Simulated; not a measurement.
Single-point calculation of TiCuH3

The run: single-point calculation of TiCuH3 (P4mm, 5 atoms in the cell). Method and program: DFT, b3-lyp, plane waves, PAW.

The structure was made by swapping elements on the sites of another compound; it need not be a known phase.

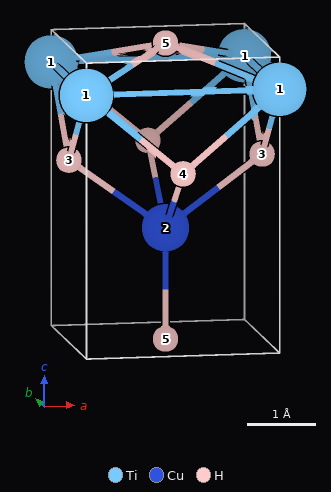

Fig. 1: The structure as given in the input (ball-and-stick view of the cell of the calculation, seen slightly off an axis; atoms are numbered from 1 in the order of the input). An atom can appear more than once, as a periodic image.

Input
```yaml
crystal:
  lattice:
    - [2.9029855887, 0.0, 0.0]
    - [0.0, 2.9029855887, 0.0]
    - [0.0, 0.0, 4.4425681028]
  atoms:
    - { symbol: Ti, position: [0.0, 0.0, 0.8909580176] }
    - { symbol: Cu, position: [0.5, 0.5, 0.3769337701] }
    - { symbol: H, position: [0.0, 0.5, 0.6155370932] }
    - { symbol: H, position: [0.5, 0.0, 0.6155370932] }
    - { symbol: H, position: [0.5, 0.5, 0.0010315828] }
basis:
  ecutwfc: 420
kpoints:
  mp_grid: { grid: [14, 14, 8] }
hamiltonian:
  xc: b3-lyp
scf:
  occupations: { method: gaussian, width: 0.1 }
  max_iter: 60
output:
  forces: true
  eigenvalues: true
  stress: true
```

Run as:
```bash
dft run input.yaml --threads 1 --pin off --max-ram 2560MiB --backend cpu --events-out ev --progress --plain --runs-dir out
```

Output
```
Error: YAML parse error: error: line 17 column 7: hamiltonian.xc: unknown variant `b3-lyp`, expected one of `lda`, `lda-pw`, `pw92`, `pbe`, `pbesol`, `rpbe`, `revpbe`, `blyp`, `pbe0`, `revpbe0`, `b3lyp`, `b3lyp5`, `hse06`, `wpbeh`, `hiss`, `lc_wpbe`, `cam_b3lyp`, `hf`, `r2scan`, `r2scanh`, `r2scan0`, `r2scan50`
  --> <input>:17:7
   |
15 |   mp_grid: { grid: [14, 14, 8] }
16 | hamiltonian:
17 |   xc: b3-lyp
   |       ^ hamiltonian.xc: unknown variant `b3-lyp`, expected one of `lda`, `lda-pw`, `pw92`, `pbe`, `pbesol`, `rpbe`, `revpbe`, `blyp`, `pbe0`, `revpbe0`, `b3lyp`, `b3lyp5`, `hse06`, `wpbeh`, `hiss`, `lc_wpbe`, `cam_b3lyp`, `hf`, `r2scan`, `r2scanh`, `r2scan0`, `r2scan50`
18 | scf:
19 |   occupations: { method: gaussian, width: 0.1 }
   |
```

Outcome

| quantity | value |
| --- | --- |
| outcome | refused by the program |
| space group (tolerance 0.01 Å) | P4mm (99) |
| hardware | 1 thread of Arm Neoverse V1, 24 GiB of memory available, shared host |

Diagnosis

A setting was made wrong on purpose: an unknown functional (`hamiltonian.xc`). The program refused the input: “YAML parse error: error: line 17 column 7: hamiltonian.xc: unknown variant `b3-lyp`, expected one of `lda`, `lda-pw`, `pw92`, `pbe`, `pbesol`, `rpbe`, `revpbe`, `blyp`, `pbe0`, `revpbe0`, `b3lyp`, `b3lyp5`, `hse06`, `wpbeh`, `hiss`, `lc_wpbe`, `cam_b3lyp`, `hf`, `r2scan`, `r2scanh`, `r2scan0`, `r2scan50` …”

Timing: the run behind this (5 atoms in its input) lasted 0.03 s of wall time on one thread of Arm Neoverse V1. The machine was shared, so the time is rough. The program was a development build.
